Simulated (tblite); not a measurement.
## Run report: C$_{7}$H$_{9}$NOSi, molecular dynamics

The run: molecular dynamics of C$_{7}$H$_{9}$NOSi, SMILES C#CC1=C(O[SiH3])C1.C1=NC1. Method and program: GFN1-xTB Langevin dynamics, gas phase (tblite 0.8.0).

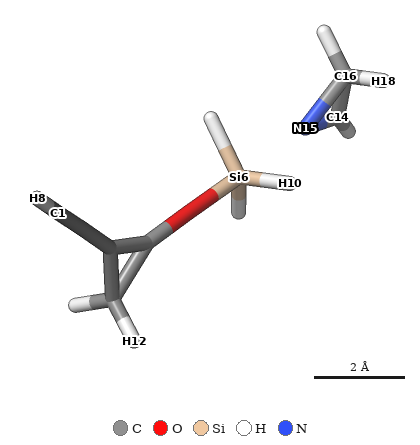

*The structure as given in the input (stick view, seen at a tilt; atoms are numbered from 1 in the order of the input).*

Bond lengths as drawn: C–C 1.21 to 1.53 Å, C–H 1.06 to 1.09 Å, C–N 1.25 to 1.48 Å, C–O 1.31 Å, H–Si 1.44 to 1.45 Å and O–Si 1.67 Å.

The input:
```
{"job": {"kind": "md", "xc": "GFN1-xTB", "basis": "xTB", "temperature": 100.0, "steps": 4000}, "charge": 0, "multiplicity": 1, "parts": [{"atoms": "0-12", "charge": 0, "multiplicity": 1}, {"atoms": "13-18", "charge": 0, "multiplicity": 1}]}
C     -1.452101     0.934139     3.050212
C     -1.284427     0.536700     1.922905
C     -1.113315     0.082002     0.627326
C     -0.401411    -0.303903    -0.404396
O      0.749899    -0.552441    -0.970948
Si     2.193040    -0.867538    -1.759403
C     -1.867099    -0.312412    -0.641612
H     -1.584349     1.282279     4.038968
H      2.922828     0.328975    -1.405943
H      2.561734    -2.089782    -1.082445
H      1.733974    -0.979352    -3.124336
H     -2.408141    -1.257425    -0.665066
H     -2.324237     0.465999    -1.251038
C      4.848806    -1.502728    -3.669475
N      4.084555    -1.272168    -2.701740
C      5.524450    -1.443503    -2.385585
H      4.865859    -1.635138    -4.730513
H      5.793202    -2.355190    -1.860771
H      6.057340    -0.547193    -2.083153
```

The first line tells a small driver script what to run in tblite; the rest is the geometry in Å.

Launched with:
```bash
OMP_NUM_THREADS=1 python <driver script> task.json out
```

What the program printed:
```
t/fs     T/K      E/eV
    0.0    85.2   -796.44544
   75.0    96.7   -796.32154
  150.0    56.6   -796.23111
  225.0    72.3   -796.30331
  300.0    92.5   -796.30862
  375.0    96.4   -796.20830
  450.0    97.0   -796.18201
  525.0   106.1   -796.23411
  600.0    96.6   -796.17602
  675.0   101.3   -796.22020
  750.0    96.0   -796.14706
  825.0    85.5   -796.08605
  900.0   114.6   -796.23753
  975.0   143.9   -796.23417
 1050.0    86.5   -796.17072
 1125.0   130.8   -796.20957
 1200.0   132.2   -796.27623
 1275.0   122.5   -796.23734
 1350.0   135.5   -796.25787
 1425.0   121.6   -796.18172
 1500.0   131.2   -796.20106
 1575.0   112.4   -796.19242
 1650.0    90.6   -796.18486
 1725.0    76.0   -796.21844
 1800.0    83.0   -796.23869
 1875.0    74.6   -796.33387
 1950.0    86.4   -796.25758
```

Trajectory as extended XYZ (Å, eV, eV/Å), 11 of the 27 frames kept, from step=0 to step=3900:
```
19
Properties=species:S:1:pos:R:3:forces:R:3 step=0 time_fs=0.0 energy=-796.44544 temperature=85.2
C    -2.9732    1.5388    4.0553   -0.0010   0.0030   0.0080
C    -2.8055    1.1414    2.9280    0.0000  -0.0020  -0.0060
C    -2.6344    0.6867    1.6324   -0.0020   0.0000   0.0000
C    -1.9225    0.3008    0.6007    0.0020  -0.0010  -0.0030
O    -0.7712    0.0522    0.0342    0.0010  -0.0010  -0.0010
Si    0.6720   -0.2629   -0.7543   -0.0010  -0.0010   0.0010
C    -3.3882    0.2923    0.3635   -0.0020   0.0000  -0.0010
H    -3.1054    1.8869    5.0441   -0.0010   0.0000   0.0030
H     1.4017    0.9336   -0.4008    0.0020   0.0030   0.0000
H     1.0406   -1.4851   -0.0773    0.0000  -0.0020   0.0020
H     0.2129   -0.3747   -2.1192   -0.0010  -0.0010  -0.0020
H    -3.9292   -0.6528    0.3400    0.0010   0.0020   0.0000
H    -3.8453    1.0707   -0.2459    0.0000  -0.0010   0.0000
C     3.3277   -0.8981   -2.6644    0.0070  -0.0030  -0.0040
N     2.5635   -0.6675   -1.6966   -0.0060   0.0030   0.0060
C     4.0034   -0.8388   -1.3805    0.0010   0.0000   0.0000
H     3.3448   -1.0305   -3.7254    0.0000  -0.0010   0.0000
H     4.2721   -1.7505   -0.8557   -0.0010   0.0060  -0.0030
H     4.5363    0.0575   -1.0780   -0.0020  -0.0050  -0.0010
19
Properties=species:S:1:pos:R:3:forces:R:3 step=450 time_fs=225.0 energy=-796.30331 temperature=72.3
C    -2.5845    1.6514    3.9983    0.1070   0.2870   0.7980
C    -2.6465    1.1664    2.9030   -0.0790  -0.0920  -0.0310
C    -2.6188    0.6335    1.6442   -0.0220  -0.1500  -0.0110
C    -1.9142    0.2623    0.6113    0.1220  -0.1890  -0.7010
O    -0.7869    0.0829   -0.0178    0.1450  -0.0540  -0.0780
Si    0.6609   -0.1085   -0.8505    0.1210  -0.0330   0.5500
C    -3.3815    0.1823    0.4173   -0.5210   0.1900  -0.4260
H    -2.4744    2.0399    4.9723   -0.1070   0.0750   0.0840
H     1.4781    0.8117   -0.0644   -0.0560  -0.2240  -0.0730
H     0.8030   -1.5546   -0.6499   -0.1380   0.3050   0.0060
H     0.3088    0.4225   -2.1407   -0.0250  -0.1230  -0.1290
H    -3.9222   -0.7632    0.3614    0.2120  -0.0880   0.2880
H    -3.8918    0.9445   -0.1775    0.0960   0.0230  -0.0270
C     3.2079   -0.9679   -2.6918   -0.3510   0.2750   0.3330
N     2.4962   -0.5683   -1.7263    0.5560   0.2490  -0.7130
C     3.8260   -1.1395   -1.3904   -0.1460  -0.0850  -0.0020
H     3.2154   -1.0248   -3.7587    0.0310  -0.0660  -0.0160
H     3.7142   -2.1005   -0.9057    0.4390  -0.1500   0.1500
H     4.6217   -0.4700   -1.0470   -0.3830  -0.1520  -0.0030
19
Properties=species:S:1:pos:R:3:forces:R:3 step=750 time_fs=375.0 energy=-796.20830 temperature=96.4
C    -2.5390    1.7032    4.2966    0.1750  -0.0440   0.0070
C    -2.4498    1.2991    3.1659    0.0960  -0.5060  -0.9140
C    -2.4183    0.7236    1.8865   -0.8340   0.0500   1.1550
C    -1.8820    0.2622    0.7971    0.1310   0.1460  -0.9220
O    -0.8845    0.2591   -0.0584    0.0350  -0.4680  -0.0320
Si    0.5074   -0.1215   -0.9567   -0.1780   0.3180   0.6350
C    -3.3055   -0.1646    0.9814    0.7810   0.2570  -0.2300
H    -2.4688    2.0069    5.2983   -0.1270   0.2070   0.2660
H     1.3914    0.7613   -0.2147   -0.1020   0.0420  -0.1060
H     0.5872   -1.5425   -0.6533    0.1290   0.1220  -0.0830
H     0.0788    0.1931   -2.3071    0.0500   0.0530   0.2260
H    -3.4994   -1.2138    1.1946   -0.0350   0.0890   0.2480
H    -4.0654    0.3048    0.3629   -0.1170   0.0400   0.0760
C     3.0261   -0.9507   -2.8191    1.4690  -0.3300  -1.0420
N     2.3644   -0.5310   -1.8673   -0.8470   0.0800   1.1380
C     3.6983   -1.0989   -1.5213   -0.1990  -0.5750  -0.0770
H     3.0426   -1.0051   -3.8966   -0.0020  -0.0720   0.3060
H     3.6980   -2.0788   -1.0075   -0.1290   0.5220  -0.3510
H     4.4742   -0.4256   -1.1514   -0.2960   0.0690  -0.2990
19
Properties=species:S:1:pos:R:3:forces:R:3 step=1200 time_fs=600.0 energy=-796.17602 temperature=96.6
C    -2.3688    2.0277    4.2007    0.0150  -0.1320  -0.1840
C    -2.3858    1.4293    3.1487   -0.2390   0.0990   0.2210
C    -2.4798    0.6966    1.9754   -0.9240   0.2910   1.2240
C    -2.0206    0.1969    0.8772    1.6680  -0.3780  -1.1470
O    -0.9336    0.0426    0.1492    0.0730   0.0150  -0.7140
Si    0.4813   -0.0812   -0.7817   -0.5630   0.3350   0.1000
C    -3.3128   -0.3829    1.2427   -0.1140  -0.3540   0.4540
H    -2.3172    2.5360    5.1299    0.0210  -0.0270  -0.1500
H     1.1669    1.1108   -0.2730    0.1120  -0.4290  -0.3620
H     0.9051   -1.3516   -0.2842    0.0750  -0.2630   0.0780
H    -0.0358    0.0269   -2.1497    0.0310  -0.0450   0.4250
H    -3.3596   -1.4005    1.6431    0.1410   0.1040   0.1080
H    -4.2309   -0.1483    0.7296   -0.1770   0.4140  -0.2530
C     2.8389   -0.6243   -3.1302    0.2490  -0.3500  -0.9460
N     2.3128   -0.5127   -2.0097   -0.5700   0.8460   0.7380
C     3.7870   -0.6364   -2.0387    0.3540  -0.6050   0.1580
H     2.6738   -0.8005   -4.1750   -0.1520   0.1880   0.0780
H     4.1262   -1.6304   -1.7107    0.2360   0.5870   0.0850
H     4.3976    0.2424   -1.8161   -0.2350  -0.2950   0.0860
19
Properties=species:S:1:pos:R:3:forces:R:3 step=1500 time_fs=750.0 energy=-796.14706 temperature=96.0
C    -2.4180    2.1993    4.0997    0.0310   0.5190   0.7560
C    -2.5343    1.5486    3.0998   -0.2640  -0.2700   0.1680
C    -2.5682    0.7079    2.0227    0.3360   0.5110   0.1840
C    -1.9001    0.2729    0.9937   -0.5280  -0.4110  -0.3970
O    -0.8812    0.2078    0.2107    0.8670  -0.0960  -0.6020
Si    0.4670    0.0615   -0.7957    0.3850  -0.0820   1.2350
C    -3.3028   -0.2141    1.1013   -0.3780  -0.8600  -0.3990
H    -2.3331    2.7878    4.9690    0.0030   0.1410   0.0780
H     1.4380    0.6236    0.1951   -0.3260  -0.3980  -0.7340
H     0.3855   -1.3774   -1.0229    0.2770   0.2480   0.0080
H     0.0311    0.8800   -1.8562   -0.1410   0.4250  -0.5310
H    -3.4676   -1.2662    1.4142   -0.1150   0.6260  -0.1960
H    -4.0404    0.1931    0.3979    0.0040  -0.2240   0.2830
C     2.8566   -0.5413   -3.0788   -0.5010   0.7780   0.8500
N     2.2396   -0.1496   -2.0397   -0.5900  -0.5130  -0.3570
C     3.6347   -0.4704   -1.8334    0.8360  -0.7640  -0.5340
H     2.6453   -0.6083   -4.1319    0.3050  -0.1580   0.2200
H     3.9112   -1.4149   -1.3360   -0.2750   0.4830  -0.0650
H     4.3036    0.3641   -1.6585    0.0760   0.0440   0.0320
19
Properties=species:S:1:pos:R:3:forces:R:3 step=1950 time_fs=975.0 energy=-796.23417 temperature=143.9
C    -2.4180    2.0933    4.5099   -0.1660  -0.4420  -1.0960
C    -2.5445    1.5814    3.4174   -0.1470  -0.0380   0.8100
C    -2.6720    0.8159    2.2722   -0.5710   0.5650   0.7280
C    -2.1581    0.3281    1.1892    0.1790  -0.3200  -0.7090
O    -1.1292    0.2235    0.4031    0.8040  -0.2990  -0.6120
Si    0.3052    0.0171   -0.5263   -0.8130   0.7230   0.5190
C    -3.5843   -0.0684    1.4108    1.0710  -0.0280   0.0310
H    -2.3221    2.6081    5.4094    0.0900   0.3560   0.5270
H     0.6490    1.4496   -0.5534    0.0600  -0.5260  -0.1190
H     0.9862   -0.8410    0.4135    0.2830   0.0480  -0.2660
H    -0.3427   -0.5988   -1.6520    0.2230  -0.0130  -0.2240
H    -3.7593   -1.0876    1.7264   -0.2440  -0.1810   0.1270
H    -4.3334    0.3453    0.7624   -0.4300   0.2720  -0.0720
C     2.6810   -0.0697   -2.9228    0.2130   0.0010   0.7880
N     2.1011   -0.0512   -1.8085   -0.2220  -0.0390   0.1890
C     3.5823    0.0397   -1.7793   -0.0450  -0.9260  -0.2460
H     2.5417   -0.1353   -3.9680   -0.1580  -0.0270  -0.4510
H     4.1015   -0.8687   -1.4189   -0.2290   0.6130  -0.1440
H     4.0183    0.9906   -1.5342    0.1020   0.2610   0.2200
19
Properties=species:S:1:pos:R:3:forces:R:3 step=2400 time_fs=1200.0 energy=-796.27623 temperature=132.2
C    -2.3442    2.1023    4.8425   -0.0810  -0.0660  -0.1080
C    -2.4510    1.5157    3.7889   -0.1740  -0.1940  -0.3300
C    -2.5816    0.8609    2.5490    0.2540   0.8360   1.1600
C    -2.0796    0.4876    1.4046    0.3600  -0.0960  -0.5230
O    -1.1001    0.3262    0.5594    0.5320   0.0150  -0.2390
Si    0.2008    0.1252   -0.5068   -0.0800   0.2310   0.4320
C    -3.5259    0.2389    1.5353    0.2240  -1.7010   0.8380
H    -2.2739    2.6247    5.7701    0.0240  -0.2050  -0.3310
H     0.1948    1.4803   -1.0618    0.1780  -0.4290  -0.0450
H     1.2574   -0.1473    0.4712   -0.2340  -0.0130  -0.2680
H    -0.3359   -0.9627   -1.2963    0.1610   0.0950  -0.0150
H    -3.8403   -0.8127    1.7315   -0.0310   0.6940  -0.1850
H    -4.2288    0.8188    1.0049   -0.8040   0.6790  -0.5260
C     2.5726   -0.6879   -2.8156   -1.0140   0.1320   0.7720
N     1.9476   -0.1741   -1.8396   -0.0060  -0.1040  -0.6070
C     3.3960    0.1073   -1.9428    0.1840   0.7510   0.4570
H     2.3435   -1.3386   -3.6220    0.2330  -0.1510  -0.3400
H     3.9719   -0.3433   -1.1426    0.2660  -0.0690  -0.1170
H     3.6478    1.1490   -2.1827    0.0090  -0.4060  -0.0260
19
Properties=species:S:1:pos:R:3:forces:R:3 step=2700 time_fs=1350.0 energy=-796.25787 temperature=135.5
C    -2.2349    1.9649    5.0403   -0.0730   0.2430   0.6760
C    -2.2990    1.5320    3.9269   -0.1810  -0.5930  -1.5290
C    -2.4384    1.0052    2.6392   -0.2160   0.5760   1.1630
C    -2.0427    0.5870    1.4756    1.0330  -0.5050  -0.4740
O    -1.0556    0.2925    0.6644    0.3130   0.0880  -0.2050
Si    0.2132   -0.0594   -0.3900    0.0080  -0.4700   0.3940
C    -3.4975    0.4843    1.6720   -0.3270   0.6910  -0.5870
H    -2.2436    2.3311    6.0201    0.1310   0.1790   0.3970
H     0.5228    1.2714   -0.8893    0.0380  -0.1960   0.1480
H     1.1800   -0.7539    0.5249   -0.6120   0.5060  -0.4990
H    -0.5669   -0.9093   -1.2857    0.4340   0.0600  -0.0060
H    -3.9503   -0.4781    1.8659   -0.2320  -0.1190  -0.0700
H    -4.1017    1.2174    1.0987    0.0030  -0.5230   0.5090
C     2.2199   -1.0046   -2.9133    0.2580   0.2200   0.7120
N     1.8801   -0.5112   -1.8070   -0.2300   0.0140  -0.0130
C     3.1503   -0.0069   -2.3755   -0.5930   0.6320  -0.6280
H     1.9025   -1.7787   -3.5747    0.0970   0.0450  -0.2530
H     4.0782   -0.2612   -1.8838    0.0070  -0.2080   0.1090
H     3.0913    1.0335   -2.7541    0.1420  -0.6410   0.1570
19
Properties=species:S:1:pos:R:3:forces:R:3 step=3150 time_fs=1575.0 energy=-796.19242 temperature=112.4
C    -1.5754    2.1798    5.0992   -0.1030   0.0180  -0.5240
C    -1.8604    1.6490    4.0500   -0.5930  -0.5130  -0.7450
C    -2.2692    0.9696    2.8653    0.4240   0.8490   1.5940
C    -1.9760    0.4168    1.7242    0.5810  -0.1790  -0.8030
O    -1.0437    0.1343    0.8232   -0.3380   0.0610  -0.2050
Si    0.1361   -0.1213   -0.3525    0.1750   0.3810   0.3780
C    -3.4188    0.3239    2.0954    0.4000   0.0600   0.1690
H    -1.3072    2.7930    5.9173    0.0420  -0.1370   0.0830
H    -0.0783    0.9987   -1.2778   -0.0120  -0.3910   0.3130
H     1.3373   -0.0369    0.4837   -0.2020   0.0510  -0.3460
H    -0.1475   -1.4629   -0.7579   -0.2540  -0.1730  -0.1140
H    -3.8106   -0.6080    2.4650   -0.1060  -0.4790   0.1300
H    -4.1983    0.9239    1.6440    0.0760   0.3110  -0.2330
C     2.1629   -1.0485   -3.0298    0.3930   0.1540  -0.2050
N     1.6955   -0.5431   -2.0010   -0.9150   0.4400   1.3380
C     3.1387   -0.3605   -2.2190    0.2490  -0.0620   0.3470
H     1.8726   -1.4728   -3.9337   -0.2220  -0.6760  -0.9590
H     3.7781   -0.8732   -1.5194    0.1860  -0.3090   0.0330
H     3.4349    0.6423   -2.4369    0.2190   0.5920  -0.2510
19
Properties=species:S:1:pos:R:3:forces:R:3 step=3450 time_fs=1725.0 energy=-796.21844 temperature=76.0
C    -1.5690    2.1808    5.3617   -0.0950   0.8420   0.7240
C    -1.7601    1.6474    4.3030   -0.2640  -0.5710  -0.6380
C    -2.0053    0.9339    3.1449   -0.0620  -0.1390   0.0070
C    -1.6701    0.4779    1.9647    0.6260   0.1440  -0.9560
O    -0.7871    0.3614    0.9840   -0.0800  -0.3200   0.1280
Si    0.2511   -0.0082   -0.3222   -0.4430   0.0460   0.4150
C    -3.0854    0.2277    2.3141   -0.0360  -0.8000   0.2840
H    -1.5390    2.8870    6.1539    0.1990  -0.2700   0.0390
H     0.6590    1.3644   -0.5930    0.0560  -0.3110  -0.0810
H     1.2183   -0.8807    0.3599   -0.3570   0.2480  -0.1420
H    -0.7177   -0.5950   -1.2511    0.2650   0.0730   0.2520
H    -3.4179   -0.8051    2.5504    0.3040   0.5640   0.0960
H    -3.8883    0.7981    1.8717   -0.1190   0.3000  -0.1810
C     2.1307   -0.9709   -2.9264   -0.3530  -1.8190  -2.3680
N     1.6143   -0.4833   -1.9111   -0.6840   0.6310   0.7360
C     3.0030   -0.0838   -2.2397    1.0290  -0.9550   1.4630
H     1.9793   -1.6528   -3.7889    0.0260   0.7100   1.0020
H     3.7506   -0.5020   -1.5434   -0.1820   0.2980  -0.3840
H     3.1596    0.9014   -2.5579    0.1710   1.3310  -0.3960
19
Properties=species:S:1:pos:R:3:forces:R:3 step=3900 time_fs=1950.0 energy=-796.25758 temperature=86.4
C    -1.3314    1.9832    5.4354    0.1030   0.3560   0.7660
C    -1.5434    1.4834    4.3590    0.0940   0.0460  -0.0550
C    -1.8668    0.9508    3.1311   -0.4690  -0.1400  -0.4300
C    -1.7105    0.4859    1.9131    0.7420   0.0240  -0.7590
O    -0.9074    0.2068    0.8879   -0.5380   0.1710   0.8840
Si    0.1469   -0.1597   -0.3571   -0.2910  -0.0120  -0.3030
C    -3.1185    0.5105    2.3450   -1.0460  -0.3910   0.5560
H    -1.1548    2.4330    6.3948   -0.0470  -0.2930  -0.5670
H    -0.1039    1.0262   -1.1696    0.2320  -0.0660   0.1700
H     1.4043   -0.3514    0.3625   -0.3330   0.0730  -0.1960
H    -0.5441   -1.3293   -0.8943    0.3410   0.0990   0.0590
H    -3.6178   -0.4293    2.6771    0.4100   0.4630  -0.2980
H    -3.8987    1.2389    2.0220    0.8850  -0.2650  -0.0010
C     1.9472   -0.7684   -3.1937   -0.1130   0.1660   0.3580
N     1.5070   -0.4516   -2.0588   -0.1260  -0.4100   0.1010
C     2.8874   -0.0239   -2.3674    0.3470  -1.0470   0.3580
H     1.6881   -1.3455   -4.0559    0.0510   0.1160  -0.0760
H     3.6958   -0.5681   -1.8417   -0.4700   0.3370  -0.2340
H     3.0037    1.0294   -2.4314    0.2260   0.7720  -0.3330
```

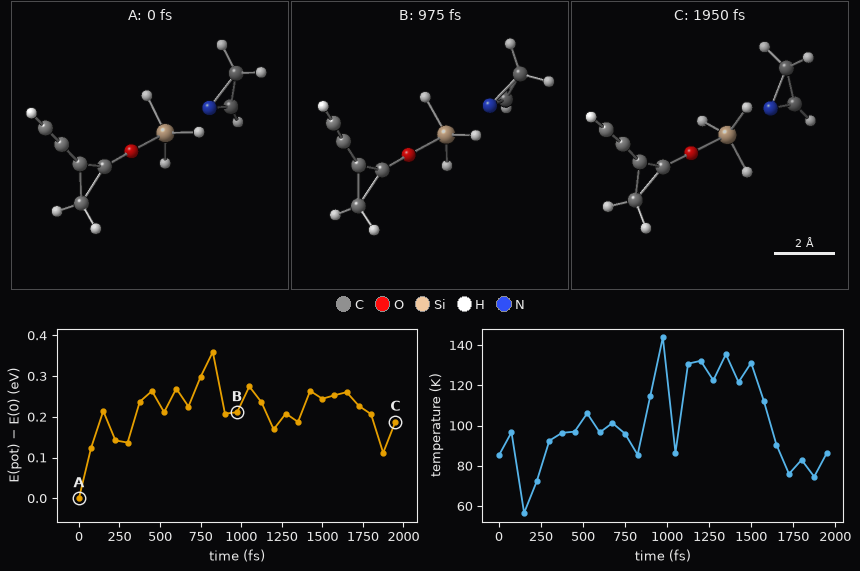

*Frames of the molecular dynamics (ball-and-stick, seen at a tilt) above the curves, on which the letters mark them.*

The trajectory kept here has 27 frames over 1950 fs. The temperature starts at 85 K, ranges from 57 to 144 K and averages 109 K over the second half. The potential energy ends 0.188 eV above its first value. After an unweighted best fit of the last frame on the first, the root-mean-square displacement is 0.47 Å, and H9 has moved furthest (1.00 Å).

Summary:

```tsv
quantity	value
outcome	finished
mean temperature over the second half	109 K
trajectory	27 frames kept, 1950 fs
hardware	1 CPU thread, shared host
wall time	77 s
peak memory	0.2 GiB
```

Hardware used: one thread of Arm Neoverse N1. The machine was shared with other jobs.
